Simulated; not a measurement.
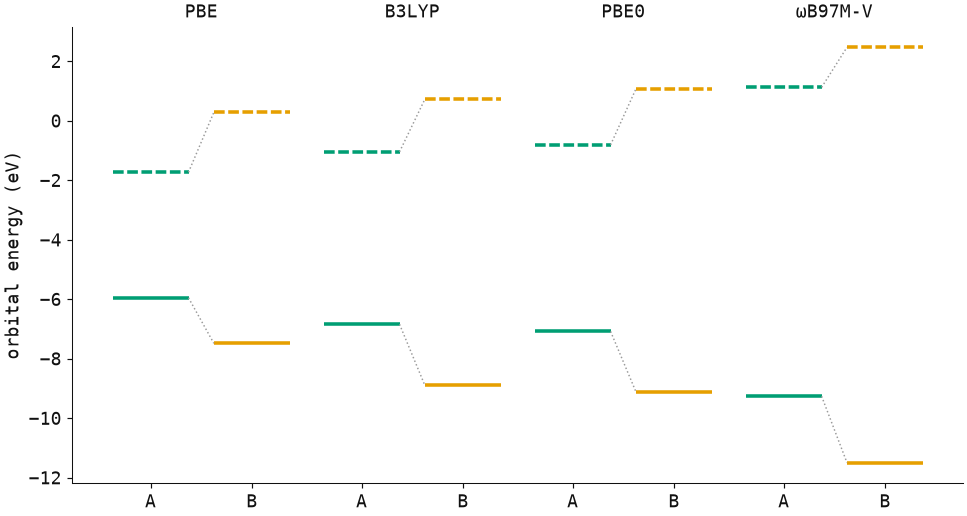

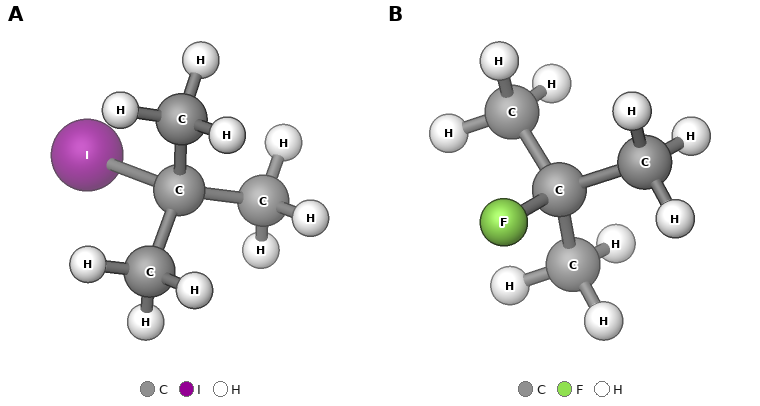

One change: A, C₄H₉I (SMILES CC(C)(C)I), becomes B, C₄H₉F (SMILES CC(C)(C)F). I on C is replaced by F. HOMO (solid) and LUMO (dashed) computed in def2-TZVPP at PBE0-D4/def2-TZVP geometries, both minima by their frequencies, gas phase. Empty levels above zero depend strongly on the basis.

### What does the change do to HOMO and LUMO?

PBE: the HOMO falls by 1.53 eV, the LUMO rises by 2.01 eV, and the separation goes from 4.22 to 7.77 eV. B3LYP: the HOMO falls by 2.05 eV, the LUMO rises by 1.77 eV, and the separation goes from 5.80 to 9.62 eV. PBE0: the HOMO falls by 2.03 eV, the LUMO rises by 1.88 eV, and the separation goes from 6.27 to 10.18 eV. ωB97M-V: the HOMO falls by 2.23 eV, the LUMO rises by 1.34 eV, and the separation goes from 10.39 to 13.97 eV.

### Do the functionals agree on the effect?

They agree on the direction for both levels; the HOMO shift lies between −2.23 and −1.53 eV and the LUMO shift between 1.34 and 2.01 eV, while the separations themselves differ by up to 6.2 eV between functionals.

Known limits of this run: core potentials past krypton; spin-orbit coupling is left out, and with I it can shift these values.
